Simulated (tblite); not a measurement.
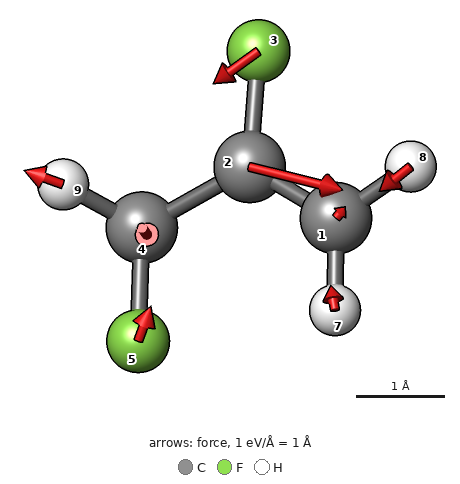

Starting geometry of C$_{3}$H$_{3}$F$_{3}$ with the computed forces as red arrows. A ball-and-stick model, seen at a tilt.

Method: tblite, GFN2-xTB geometry optimisation, gas phase. 

Question: Is this structure relaxed? If not, where do the atoms go?

Answer: It isn't relaxed: the largest force vector, on a C atom, is 1.23 eV/Å. The final displacements have little in common with the starting forces (cosine between the two patterns 0.11). An F atom moves most after the best rigid fit: 0.64 Å. Largest moves by element: F 0.64 Å, H 0.55 Å, C 0.17 Å. Some distances before and after: C–H 1.090 → 1.075 Å, C–H 1.087 → 1.100 Å, C–F 1.367 → 1.356 Å, C–C 1.327 → 1.318 Å. Bond angles that change, for instance: F–C–C 117.0° → 112.6°, C–C–F 118.1° → 122.1°, C–C–H 122.3° → 120.0°. Among other motions, groups turn about C–C by about 50°. Over 43 geometry steps the energy falls by 0.090 eV. The run took 0.16 s on 1 thread of Arm Neoverse V1 (shared host).
